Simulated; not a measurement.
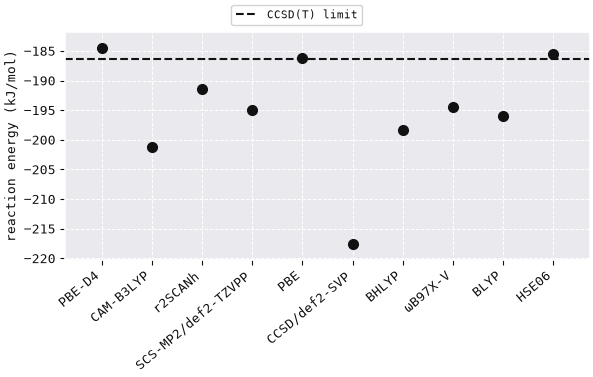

Electronic reaction energy of C₂H₆F₂Zr ([CH3][Zr]([CH3])([F])[F]) + H₂O (O) → CH₄F₂OZr ([CH3][Zr]([OH])([F])[F]) + CH₄ (C) (SMILES in brackets) at several levels (functionals in def2-TZVPP unless a basis is named), isolated molecules at PBE0-D4 triple-zeta geometries, minima by their frequencies, no zero-point or thermal terms. The line is frozen-core CCSD(T) at the basis limit (MP2 extrapolated from triple and quadruple zeta, plus CCSD(T) less MP2 in a smaller set). No dispersion term is added to CAM-B3LYP, r2SCANh, PBE, BHLYP, BLYP and HSE06. The distance of SCS-MP2/def2-TZVPP and CCSD/def2-SVP to the limit includes basis error. Core potentials past Kr.

Question: Which level comes closest to the line (CCSD(T) limit), and which misses most?

Answer: Closest PBE (−186.2 kJ/mol), against −186.3 kJ/mol; farthest CCSD/def2-SVP (−217.6 kJ/mol).

Question: Give the values.

Answer:
```tsv
level	kJ/mol	less CCSD(T) limit
PBE-D4	−184.5	1.8
CAM-B3LYP	−201.1	−14.8
r2SCANh	−191.4	−5.1
SCS-MP2/def2-TZVPP	−194.9	−8.6
PBE	−186.2	0.2
CCSD/def2-SVP	−217.6	−31.3
BHLYP	−198.4	−12.1
ωB97X-V	−194.4	−8.0
BLYP	−196.0	−9.7
HSE06	−185.5	0.8
CCSD(T) limit	−186.3	0.0
```

Caveats: outer-core shells are correlated without core-valence functions, which makes the correlated values less sure.
